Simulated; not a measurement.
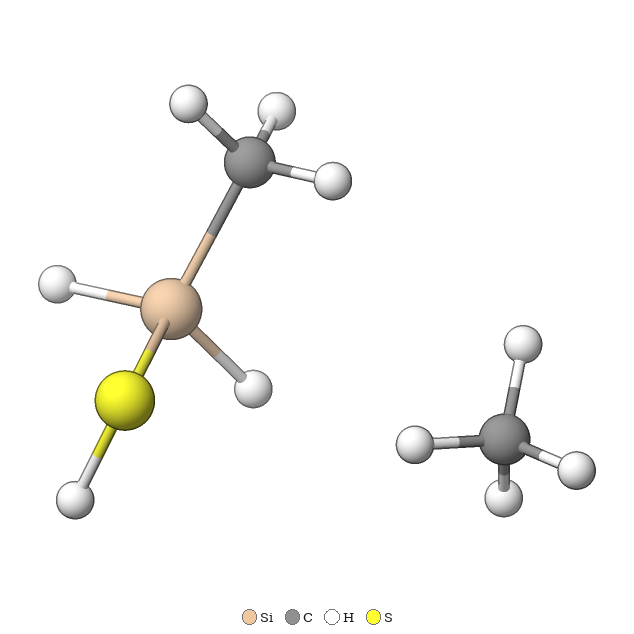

Simulated data, not a measurement (program: the program).

Ball-and-stick drawing of a structure. Every bond is drawn as one stick, whatever its order.

Q: Which formula does it have?

A: C₂H₁₀SSi, 14 atoms: 2 carbon, 10 hydrogen, 1 sulfur and 1 silicon. Judged by distances it falls into 2 fragments: CH6SSi, CH4.

Q: What is the point group of this geometry?

A: C1.

Cost: the PBE0-D4/def2-TZVP run behind this (14 atoms in its input) took 36 s (wall time) on 8 threads of Arm Neoverse V2. The host was shared, and the program was a development build.
